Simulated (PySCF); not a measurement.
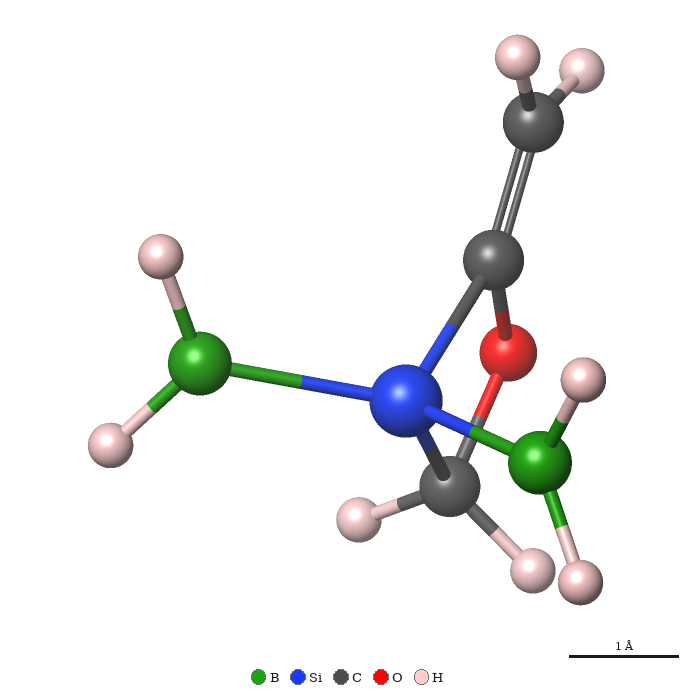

Multiple sticks mark multiple bonds (one Kekulé form).

Computed geometry: GFN2-xTB optimisation. No frequency run is at hand to confirm it as a minimum.

What is the molecular formula?

Answer. C3H8B2OSi, 15 atoms: 3 carbon, 8 hydrogen, 2 boron, 1 oxygen and 1 silicon.

Count the bonded pairs by element.

Answer. 4 B–H, 4 C–H, 2 B–Si, 2 C–Si, 2 C–O, 1 C–C.

The parts below concern this one geometry. Atoms keep their numbers from picture to picture.

Symmetry

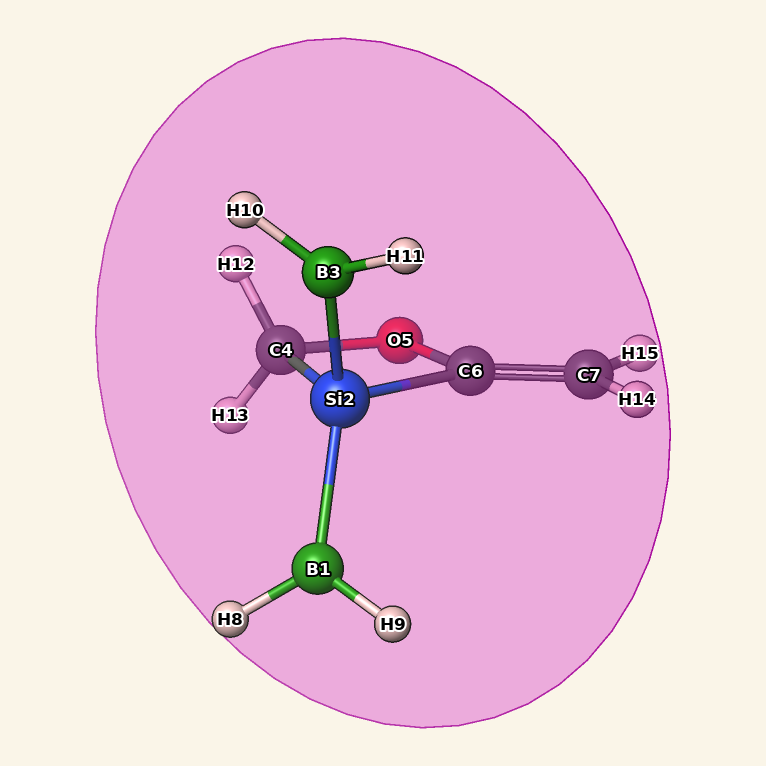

A disc through the centre of mass is drawn in. Depth is shown by fading: the farther an atom, the more it takes the colour of the background. No frequency run is at hand to confirm it as a minimum.

Is the plane of the disc a mirror plane of the structure?

Answer. No. The point group is Cs, with 1 mirror plane, and this plane isn't one of its mirror planes.

Electronic properties

No frequency run is at hand to confirm it as a minimum. Method: B3LYP/pcJ-1, gas phase (PySCF 2.14.0).

What is the dipole moment?

Answer. 2.42 D.

Quadrupole coupling

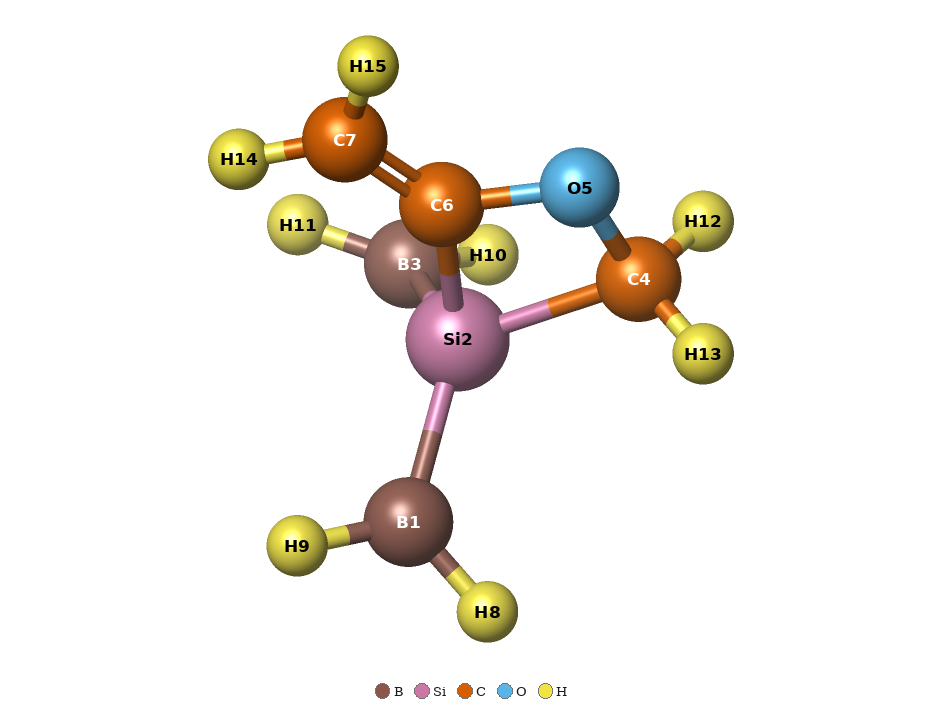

No frequency run is at hand to confirm it as a minimum. Electric field gradients from the ground-state density, B3LYP/pcJ-1 (PySCF 2.14.0), non-relativistic apart from any core potentials.

Give the largest field-gradient component, the quadrupole coupling constant and the asymmetry for 11B at B1 (Q = 40.59 mb), 17O at O5 (Q = −25.6 mb).

```csv
atom,V_zz (a.u.),e²qQ/h (MHz),η
B1,0.636,6.07,0.07
O5,1.687,−10.15,0.92
```

Spin–spin coupling

No frequency run is at hand to confirm it as a minimum. Properties computed with B3LYP/pcJ-1 indirect spin-spin coupling, non-relativistic, gas phase (PySCF 2.14.0). Isotopes: 11B, 13C, 1H, 17O, 29Si.

Give the spin–spin coupling constants of these pairs, with the number of bonds between them: Si2/C4, Si2/C7, Si2/H9, B3/C6, B1/H12, B1/H13, Si2/H14, B3/H8, B3/H12, B3/H13.

```json
{"pair": "Si2, C4", "bonds apart": "1", "J (Hz)": "−35.2"}
{"pair": "Si2, C7", "bonds apart": "2", "J (Hz)": "−5.8"}
{"pair": "Si2, H9", "bonds apart": "2", "J (Hz)": "−7.7"}
{"pair": "B3, C6", "bonds apart": "2", "J (Hz)": "−2.0"}
{"pair": "B1, H12", "bonds apart": "3", "J (Hz)": "2.6"}
{"pair": "B1, H13", "bonds apart": "3", "J (Hz)": "2.2"}
{"pair": "Si2, H14", "bonds apart": "3", "J (Hz)": "−6.2"}
{"pair": "B3, H8", "bonds apart": "3", "J (Hz)": "1.4"}
{"pair": "B3, H12", "bonds apart": "3", "J (Hz)": "2.2"}
{"pair": "B3, H13", "bonds apart": "3", "J (Hz)": "2.6"}
```

The geometry is semi-empirical. Around B, Si such bond lengths and angles can be off by a tenth of an ångström or more and by several degrees, and values that hang on the shape move with them.

The B3LYP/pcJ-1 indirect spin-spin coupling run behind this (15 atoms in its input) needed 2.1 min of wall time on one thread of Arm Neoverse N1, with a peak memory of 1.1 GiB. The host was shared with other jobs.
